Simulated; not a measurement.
**Cl2FGaH2O: density, localisation and related maps**

Input file:

```
crystal:
  periodic: [false, false, false]
  atoms:
    - { symbol: Ga, position_ang: [0.145715, 0.522169, -0.547121] }
    - { symbol: O, position_ang: [0.026563, -0.03592, 2.366289] }
    - { symbol: H, position_ang: [-0.902704, -0.140012, 2.615385] }
    - { symbol: Cl, position_ang: [1.942349, -0.301604, -1.28287] }
    - { symbol: Cl, position_ang: [-1.783735, -0.144641, -1.095187] }
    - { symbol: F, position_ang: [0.237353, 1.957581, 0.403407] }
    - { symbol: H, position_ang: [0.134559, 0.938125, 2.260397] }
basis:
  gaussian: { orbitals: def2-SVP }
hamiltonian:
  xc: cam_b3lyp
  dispersion: d4
relax:
  f_tol: 0.03
  max_steps: 50
output:
  orbitals: {}
```

Command:

```sh
dft run input.yaml --threads 4 --pin off --max-ram 5120MiB --backend cpu --events-out ev --progress --plain --runs-dir out
```

The fields are those of the run's last geometry, not of the input's.

Theory: RKS CAM-B3LYP-D4/def2-SVP.

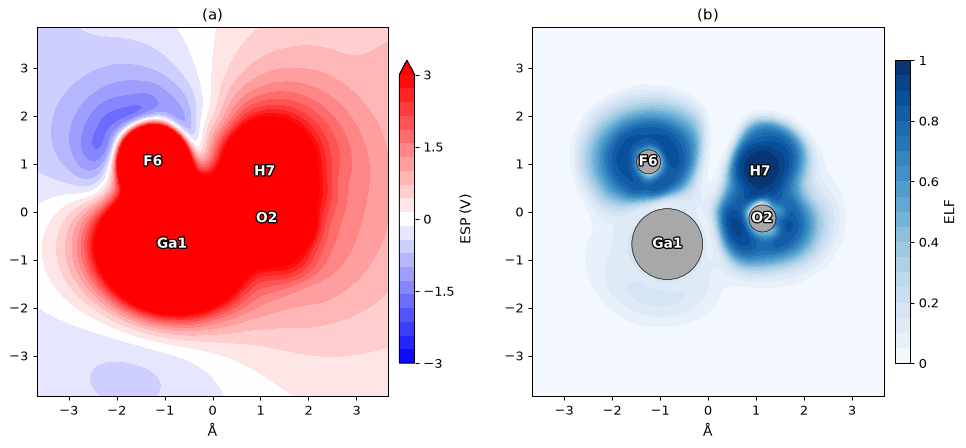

Figure 1. (a) molecular electrostatic potential; (b) electron localisation function on the plane of atoms O2, Ga1 and F6. Grey discs cover the atomic cores in the ELF map.

> Interpret the plot.

The section cuts through Ga, O, F and H sites.
Ga–F (1.76 Å): the ELF peaks at about 0.85 in the valence shell of F, 0.5 Å from its nucleus, and is about 0.15 at the midpoint.
Ga–O (2.05 Å): the ELF peaks at about 0.90 in the valence shell of O, 0.6 Å from its nucleus, and is about 0.20 at the midpoint.
O–H (0.97 Å): the ELF climbs to about 1 towards the hydrogen, as it does in any bond to H (a covalent bond by its length).
The ELF also peaks beside F6, away from the bonds: lone-pair regions.
In this plane, outside the dense part of the molecule, the potential is most negative (−1.7 V) near F6.

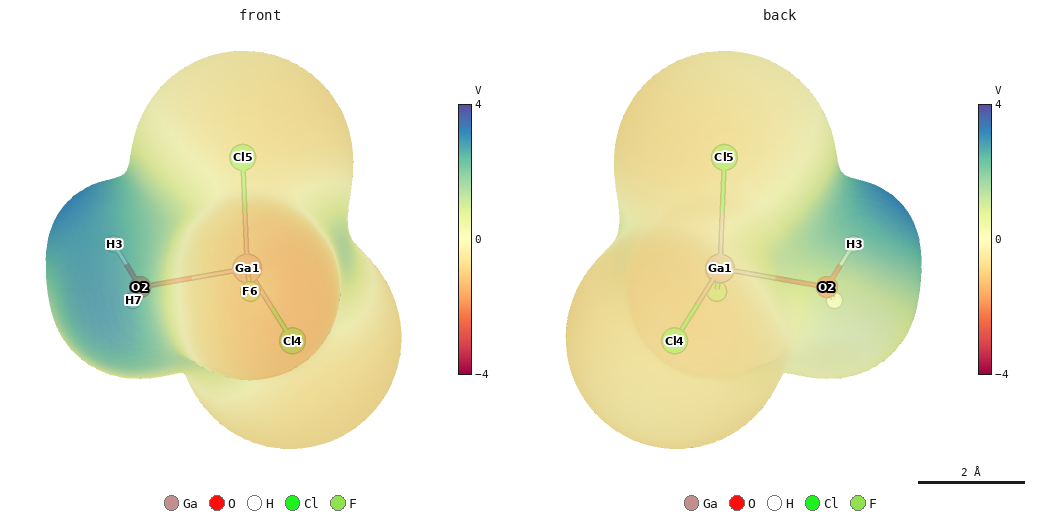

Figure 2. The electrostatic potential painted on the density surface at 0.001 e/bohr³, seen from the front and from behind; the colour scale runs from red (negative) to blue (positive).

> Where is the surface potential most negative and most positive?

The most negative region (about −1.3 V) lies over F6, the most positive (about +3.1 V) over H3.

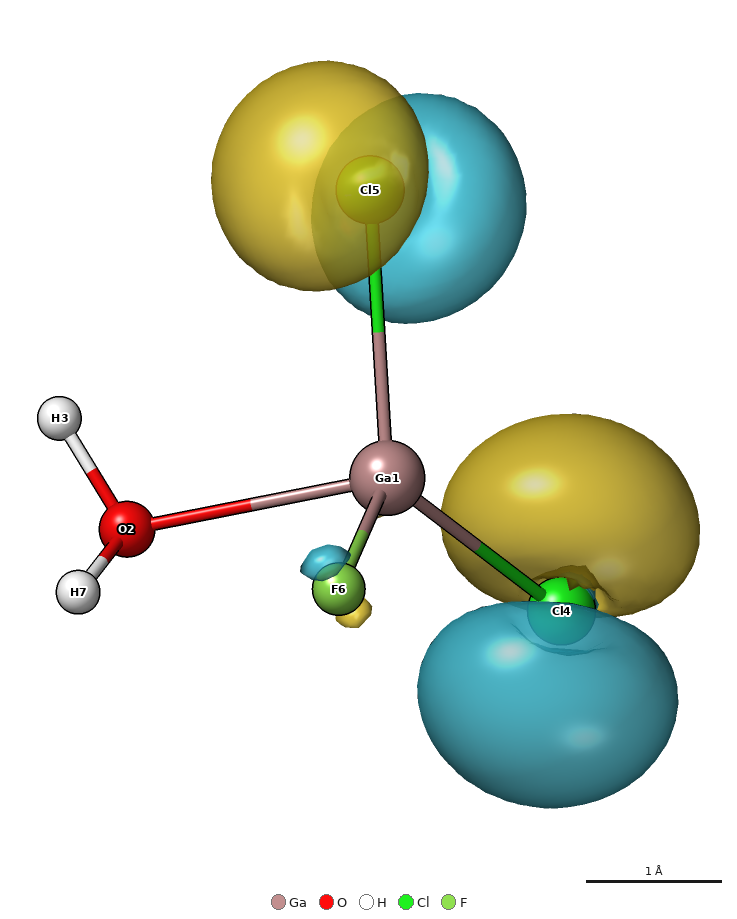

Figure 3. The HOMO at ±0.15 Å⁻³ᐟ² (yellow and cyan are the two phases), seen across its widest extent.

> Where does this orbital lie, and at what energy?

Its weight (Hirshfeld) is mainly on Cl4 (about 60 %) and Cl5 (about 35 %). Its energy is −10.11 eV.

The CAM-B3LYP-D4/def2-SVP relaxation behind this (7 atoms in its input) took 26 s of wall time on 4 threads of Arm Neoverse V2, with a peak memory of 0.3 GiB. The host was shared, so the time is rough. The program was a development build.
